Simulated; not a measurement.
**Lattice dynamics of SrHfO3 (model cell, started as cubic perovskite with Hf in the octahedra)**

The cell of SrHfO3 (model cell, started as cubic perovskite with Hf in the octahedra) is at rest. What are its phonons? After the zone centre comes a 4×4×4 q mesh on a 8×8×8 k mesh.

Main program and level: unnamed code; DFT PBEsol, scalar-relativistic, plane waves, PAW; PAW set soft_1.

The structure was built from a prototype and need not be the compound's stable phase.

## (1) The structure

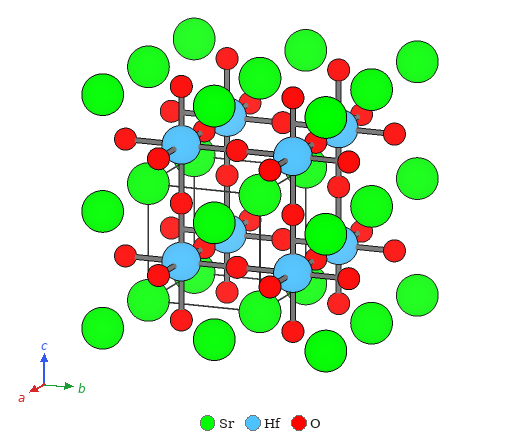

The starting structure, seen slightly off an axis (strontium green, hafnium blue, oxygen red). 2×2×2 cells are drawn. Some periodic images of atoms are drawn too.

Coordinates:

```cif
data_structure
_symmetry_space_group_name_H-M 'P 1'
_symmetry_Int_Tables_number 1
_cell_length_a 4.1063
_cell_length_b 4.1063
_cell_length_c 4.1063
_cell_angle_alpha 90.000
_cell_angle_beta 90.000
_cell_angle_gamma 90.000
_cell_volume 69.24
loop_
_atom_site_label
_atom_site_type_symbol
_atom_site_fract_x
_atom_site_fract_y
_atom_site_fract_z
_atom_site_occupancy
Sr1 Sr 0.00000 0.00000 0.00000 1
Hf2 Hf 0.50000 0.50000 0.50000 1
O3 O 0.50000 0.50000 0.00000 1
O4 O 0.50000 0.00000 0.50000 1
O5 O 0.00000 0.50000 0.50000 1
```

## (2) Linear response at the zone centre

The cell comes from relaxations at this level that are not shown. The zone centre comes first: it holds the modes that light can see, as far as symmetry allows. The response to a homogeneous field gives the Born charges and the dielectric tensor.

File input.yaml:

```yaml
crystal:
  lattice:
    - [4.1062838629, 0.0, 0.0]
    - [0.0, 4.1062838629, 0.0]
    - [0.0, 0.0, 4.1062838629]
  atoms:
    - { symbol: Sr, position: [0.0, 0.0, 0.0] }
    - { symbol: Hf, position: [0.5, 0.5, 0.5] }
    - { symbol: O, position: [0.5, 0.5, 0.0] }
    - { symbol: O, position: [0.5, 0.0, 0.5] }
    - { symbol: O, position: [0.0, 0.5, 0.5] }
kpoints:
  mp_grid: { grid: [8, 8, 8] }
hamiltonian:
  xc: pbesol
  pseudopotentials: { kind: paw, paw: { folder: soft_1 }, xc_functional: pbe }
scf:
  occupations: { method: fixed }
output:
  eigenvalues: true
phonons:
  method: dfpt
  dielectric: true
  rigid_motions: translations
```

Started as:

```sh
dft run input.yaml --threads 8 --pin off --max-ram 16384MiB --backend cpu --events-out ev --progress --plain --runs-dir out
```

Numbers of over 12 decimals in the logs are rounded to 6 here.

What it wrote:

```text
Engine: dft, x86_64-unknown-linux-gnu
Pseudopotentials: kind: paw
Pseudopotential: Sr, paw, valence charge 10, recommended cutoff 420 eV (normal), soft_1/Sr.paw
Pseudopotential: Hf, paw, valence charge 26, recommended cutoff 420 eV (normal), soft_1/Hf.paw
Pseudopotential: O, paw, valence charge 6, recommended cutoff 420 eV (normal), soft_1/O.paw
Functional definition: PBEsol
  exchange = pbesol_x
  correlation = pbesol_c
Crystal: 5 atoms, lattice volume = 69.238 Å³
Basis set: ecut = 420 eV, 1357 PW (Γ), exchange–correlation on 60×60×60 points (8 copies of the dense FFT grid, shifted against one another)
Bands: 33, of which v1, the nominal top of the filled ones, is band 27 counted from 1 (26 counted from 0)
Symmetry: 48 space group operations
k-points: 170 of 512 (irreducible under 2 space group operations, time reversal used)
Non-local potential: Sr, projectors of the file, l = 0: 3, l = 1: 2, l = 2: 2
Non-local potential: Hf, projectors of the file, l = 0: 3, l = 1: 2, l = 2: 2, l = 3: 3
Non-local potential: O, projectors of the file, l = 0: 2, l = 1: 2, l = 2: 1
PAW form: soft (Blöchl's): semilocal exchange-correlation on the pseudo side does not see the compensation charge
PAW frozen core: Sr, regenerated for the run's functional, and the local potential with it (the file was generated under x = pbe(κ = 0.804, μ = 0.219515), c = pbe(β = 0.066725))
PAW frozen core: Hf, regenerated for the run's functional, and the local potential with it (the file was generated under x = pbe(κ = 0.804, μ = 0.219515), c = pbe(β = 0.066725))
PAW frozen core: O, regenerated for the run's functional, and the local potential with it (the file was generated under x = pbe(κ = 0.804, μ = 0.219515), c = pbe(β = 0.066725))
PAW one-centre angular grid: Sr, 110 points (default); XC on 64 Gauss nodes
PAW one-centre angular grid: Hf, 590 points (default); XC on 64 Gauss nodes
PAW one-centre angular grid: O, 110 points (default); XC on 64 Gauss nodes
Initial density: superposition of atomic densities (chi_scale 0.1, normalization cell, long waves kept (reshape's long-wave potential 0.00 eV rms))
Initial wavefunctions: pseudopotential atomic-orbital guess
Functional: x = pbesol(κ = 0.804, μ = 0.123457), c = pbesol(β = 0.046)
SCF iter   1: F=—  HF=-20784.020050 eV  |F-HF|=—  |Δ(HF+E_count)|=         —  Δρ=9.19e-2  dr2=4.77e0  ethr=3.10e-3  ⟨swp⟩=5.1  Hψ=21131  notcnv=0  defer=519
preconditioner: auto → Resta (q_TF=auto, 2.618 Å⁻¹)  ε∞=4.7  [insulator: Δε(μ)=2.194 eV  Ē_g=15.449 eV  n_scr=18 (ndim 8)  ℏωp=29.6 eV  f_vac=0.000  ε∞_Penn≈4.7]
SCF iter   2: F=—  HF=-20782.961160 eV  |F-HF|=—  |Δ(HF+E_count)|=    1.06e0  Δρ=3.39e-2  dr2=6.99e-1  ethr=3.10e-3  ⟨swp⟩=2.8  Hψ=12531  notcnv=0  defer=536
SCF iter   3: F=—  HF=-20782.799261 eV  |F-HF|=—  |Δ(HF+E_count)|=   1.62e-1  Δρ=1.88e-2  dr2=2.10e-1  ethr=1.29e-3  ⟨swp⟩=2.0  Hψ=8508  notcnv=0  defer=581
SCF iter   4: F=—  HF=-20782.772925 eV  |F-HF|=—  |Δ(HF+E_count)|=   2.63e-2  Δρ=6.12e-3  dr2=1.36e-2  ethr=3.88e-4  ⟨swp⟩=3.1  Hψ=10671  notcnv=0  defer=639
SCF iter   5: F=—  HF=-20782.779739 eV  |F-HF|=—  |Δ(HF+E_count)|=   6.81e-3  Δρ=2.41e-3  dr2=3.42e-3  ethr=2.51e-5  ⟨swp⟩=2.0  Hψ=9429  notcnv=0  defer=667
SCF iter   6: F=—  HF=-20782.780310 eV  |F-HF|=—  |Δ(HF+E_count)|=   5.71e-4  Δρ=4.07e-4  dr2=1.16e-4  ethr=6.33e-6  ⟨swp⟩=2.2  Hψ=10292  notcnv=0  defer=667
SCF iter   7: F=—  HF=-20782.780470 eV  |F-HF|=—  |Δ(HF+E_count)|=   1.60e-4  Δρ=1.60e-4  dr2=1.90e-5  ethr=2.16e-7  ⟨swp⟩=2.0  Hψ=9930  notcnv=0  defer=604
SCF iter   8: F=—  HF=-20782.780487 eV  |F-HF|=—  |Δ(HF+E_count)|=   1.73e-5  Δρ=5.25e-5  dr2=2.23e-6  ethr=3.52e-8  ⟨swp⟩=2.0  Hψ=9656  notcnv=0  defer=430
SCF iter   9: F=—  HF=-20782.780491 eV  |F-HF|=—  |Δ(HF+E_count)|=   3.85e-6  Δρ=1.11e-5  dr2=1.12e-7  ethr=4.13e-9  ⟨swp⟩=2.3  Hψ=9422  notcnv=0  defer=355
SCF iter  10: F=—  HF=-20782.780491 eV  |F-HF|=—  |Δ(HF+E_count)|=   3.20e-9  Δρ=1.63e-6  dr2=1.35e-9  ethr=2.08e-10  ⟨swp⟩=2.1  Hψ=9054  notcnv=0  defer=356
SCF iter  11: F=-20782.780491 eV  HF=-20782.780491 eV  |F-HF|=7.28e-12  |Δ(HF+E_count)|=  6.40e-10  Δρ=2.50e-7  dr2=3.08e-11  ethr=1.00e-12  ⟨swp⟩=15.6  Hψ=47149  notcnv=0
SCF 1 converged in 11 iterations: F = -20782.780491 eV  dr2 = 3.08e-11
  greatest PAW one-centre occupation: 0.999 electrons in one spin orbital (limit 2), on the Hf atom at site 1 (counted from 0), in its partial waves of l = 0
DFPT response loops at Γ: preconditioner auto → none (the input reference at scf.mixing.eps_inf says where Resta's filter doesn't serve); β = 0.50; Broyden in place of MSR1
SCF converged after 11 iterations
Free energy (F): -20782.780491 eV
Harris-Foulkes:  -20782.780491 eV  (|F-HF|=7.28e-12)
Internal energy: -20782.780491 eV  (E = F + TS)
E sigma→0 (E₀):  -20782.780491 eV
Fermi energy:    10.345007 eV
--- Per-component energies (eV) ---
  E_band       = -152.105886
  E_kinetic    = 1145.111531
  E_local      = -9516.764085  (includes V_loc(G=0)·N_el)
  E_nonlocal   = 464.287287
  E_hartree    = 4341.767209
  E_xc         = -651.961654
  E_vxc        = -684.173439  (∫ρ·V_xc dr)
  E_paw        = -10692.053359  (= ΣΔE_a)
  E_vpaw       = -244.103961  (= ΣTr[D̂ρ^β])
  E_aug_tail   = 0.002306  (compensation charges beyond the density's cutoff)
  E_ewald      = -5874.660994
  E_core_change = 1.491268  (= ΣΔE_core)
  E_smearing   = -0.000000  (= −TS)
  E_closure    = -0.000000  (closes the sum)
  Σ components = -20782.780491   (vs F -20782.780491, Δ=0.00e0)
--- Band table (eV; the first three rows and the last of 170) ---
  k-point 0: bands = [... 23 lower, 9.3642, 10.1688, 10.1688, 10.1688, 14.0688, 14.0688, 14.0688, 14.9098, ... 2 higher]
  k-point 1: bands = [... 23 lower, 9.2507, 9.6536, 10.1140, 10.1140, 14.1370, 14.4582, 14.4582, 15.2569, ... 2 higher]
  k-point 2: bands = [... 23 lower, 8.8338, 9.0007, 10.0326, 10.0326, 14.3197, 15.3858, 15.3858, 15.9445, ... 2 higher]
  k-point 169: bands = [... 23 lower, 6.8128, 10.3450, 10.3450, 10.3450, 16.5496, 16.5496, 16.5496, 18.6046, ... 2 higher]
--- Phonons (Γ-DFPT): 4 representative perturbations + reference, on 170 of 512 k-points (Σ response iterations 15) ---
  k mesh reduced under 2 symmetry operations, with k and −k counted as one. Each operation leaves every solved perturbation unchanged. A smaller set is not considered because the run solves the response to a homogeneous field
  ASR residual: 8.498e-5 → 0.000e0 eV/Å²; symmetrization residual: 2.748e-5 eV/Å²
  ASR residual per site (eV/Å²): 4.29e-5 8.50e-5 6.05e-5 6.05e-5 6.05e-5
  Γ frequencies (cm⁻¹): -58.74 -58.74 -58.74 0.00 0.00 0.00 120.15 120.15 120.15 179.47 179.47 179.47 587.68 587.68 587.68
  ε∞ (high-frequency dielectric tensor):
        4.471603     0.000000     0.000000
        0.000000     4.471603     0.000000
        0.000000     0.000000     4.471603
  softest optical mode at Γ: -58.74 cm⁻¹; the repairs (sum rule, projections) moved no ω² at Γ by more than (2.83 cm⁻¹)²
  Born effective charges Z* (e; rows j = field, columns β = displacement):
    site 0:
         2.58945    0.00000    0.00000
         0.00000    2.58945    0.00000
         0.00000    0.00000    2.58945
    site 1:
         5.76729    0.00000    0.00000
         0.00000    5.76729    0.00000
         0.00000    0.00000    5.76729
    site 2:
        -1.85668    0.00000    0.00000
         0.00000   -1.85668    0.00000
         0.00000    0.00000   -4.64338
    site 3:
        -1.85668    0.00000    0.00000
        -0.00000   -4.64338    0.00000
         0.00000    0.00000   -1.85668
    site 4:
        -4.64338    0.00000    0.00000
        -0.00000   -1.85668    0.00000
         0.00000    0.00000   -1.85668
  Z* charge neutrality: 5.044e-5 e pre-enforcement
  k-mesh period / interband length: 32.9 Å / 1.59 Å = 20.67 at k = (0.0000, 0.0000, 0.0000), direct gap 3.900 eV — 14 or more, which is no proof of convergence
  optical modes at Γ without the LO–TO term, one row a degenerate level:
      ω (cm⁻¹)  modes    IR ((D/Å)²/amu)
        -58.74      3            39.8076
        120.15      3             0.0000
        179.47      3            36.2254
        587.68      3            65.2614
  optical modes at Γ + LO–TO along q̂ = [1.0000, 0.0000, 0.0000]:
      ω (cm⁻¹)  modes    IR ((D/Å)²/amu)
        -58.74      2            26.5384
        112.27      1             0.2536
        120.15      3             0.0000
        179.47      2            24.1503
        348.11      1             7.4916
        587.68      2            43.5076
        751.53      1            39.3528
  optical modes at Γ + LO–TO along q̂ = [0.0000, 1.0000, 0.0000]:
      ω (cm⁻¹)  modes    IR ((D/Å)²/amu)
        -58.74      2            26.5384
        112.27      1             0.2536
        120.15      3             0.0000
        179.47      2            24.1503
        348.11      1             7.4916
        587.68      2            43.5076
        751.53      1            39.3528
  optical modes at Γ + LO–TO along q̂ = [0.0000, 0.0000, 1.0000]:
      ω (cm⁻¹)  modes    IR ((D/Å)²/amu)
        -58.74      2            26.5384
        112.27      1             0.2536
        120.15      3             0.0000
        179.47      2            24.1503
        348.11      1             7.4916
        587.68      2            43.5076
        751.53      1            39.3528
```

Run time: 58 s. Hardware: 8 threads of Intel Xeon at 2.70GHz, shared host; peak memory 1.8 GiB.

This step gave:

* gap on the k-mesh: 3.724 eV
* volume per atom: 13.85 Å³
* sum-rule residual before enforcement: 8.50e-5 eV/Å²
* miss of the charge sum rule: 5.04e-5 e
* point group: m-3m
* highest optical mode at the zone centre (no LO-TO term): 587.7 cm⁻¹
* lowest optical zone-centre mode: -58.74 cm⁻¹
* mean high-frequency dielectric constant: 4.472
* largest Born charge (third of the trace): 5.767 e
* top of the zone-centre spectrum with the field: 751.5 cm⁻¹

Without the LO-TO term. Patterns of degenerate modes are one choice out of their space. The modes at Γ (shares of kinetic energy by element, %) (negative means imaginary):

```csv
mode,frequency (cm⁻¹),symmetry,Sr %,Hf %,O %
1,-58.7,T1u,54,4,43
2,-58.7,T1u,54,4,43
3,-58.7,T1u,54,4,43
4,0.0,acoustic,28,57,15
5,0.0,acoustic,28,57,15
6,0.0,acoustic,28,57,15
7,120.2,T2u,0,0,100
8,120.2,T2u,0,0,100
9,120.2,T2u,0,0,100
10,179.5,T1u,18,38,44
11,179.5,T1u,18,38,44
12,179.5,T1u,18,38,44
13,587.7,T1u,0,2,98
14,587.7,T1u,0,2,98
15,587.7,T1u,0,2,98
```

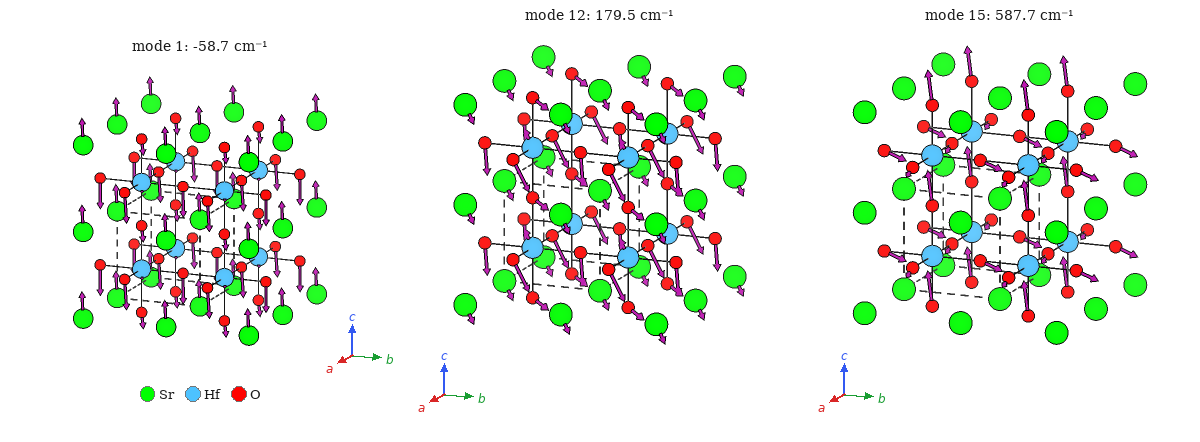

Displacement patterns of modes 1, 12 and 15 at Γ; arrows are exaggerated. 2×2×2 cells are drawn. Some periodic images of atoms are drawn too.

Optical modes at the zone centre, without and with the macroscopic field of the longitudinal modes; each column is sorted by frequency, so a row need not hold one and the same mode. Modes with and without the field, by row:

```
rank among optical modes  no field (cm⁻¹)  q along (1, 0, 0) (cm⁻¹)
                       1            -58.7                     -58.7
                       2            -58.7                     -58.7
                       3            -58.7                     112.3
                       4            120.2                     120.2
                       5            120.2                     120.2
                       6            120.2                     120.2
                       7            179.5                     179.5
                       8            179.5                     179.5
                       9            179.5                     348.1
                      10            587.7                     587.7
                      11            587.7                     587.7
                      12            587.7                     751.5
```

Born charge (rows field, columns displacement) (e), principal values of the symmetric part by kind of site:

| atom | atoms with these values | low | middle | high | mean |
| --- | --- | --- | --- | --- | --- |
| Sr1 | 1 | 2.59 | 2.59 | 2.59 | 2.59 |
| Hf2 | 1 | 5.77 | 5.77 | 5.77 | 5.77 |
| O3 | 3 | -4.64 | -1.86 | -1.86 | -2.79 |

In full for Sr1:

```
2.59 0.00 0.00
0.00 2.59 0.00
0.00 0.00 2.59
```

High-frequency dielectric tensor:

```
4.47 0.00 0.00
0.00 4.47 0.00
0.00 0.00 4.47
```

Transverse modes; imaginary modes are left out. Infrared lines, with heights relative to the strongest:

| position (cm⁻¹) | label | relative intensity |
| --- | --- | --- |
| 120 | T2u | 0.0 |
| 180 | T1u | 56 |
| 588 | T1u | 100 |

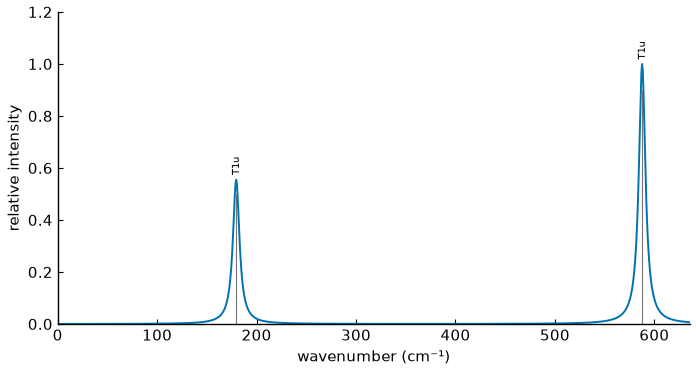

The infrared spectrum, broadened with Lorentzians of width 8 cm⁻¹; bars mark the lines.

Before it was imposed, the acoustic sum rule was missed by 8.5e-5 eV/Å² and the charge sum rule by 5.0e-5 e. Small misses are needed for a sound result but don't prove that mesh and cutoff are converged. The lowest optical mode is imaginary, 58.7i cm⁻¹, so the energy falls along it.

[end of part 1 of 2]

[Logs are printed without paths, hosts, clocks, repeated set-up lines and the standing remarks that a program may print on its own settings, such as how far it seeks lower states.]

[Hosts, paths, dates, database ids (printed as entryN), source tags and the programs' standing remarks are cut or masked in the printed files.]
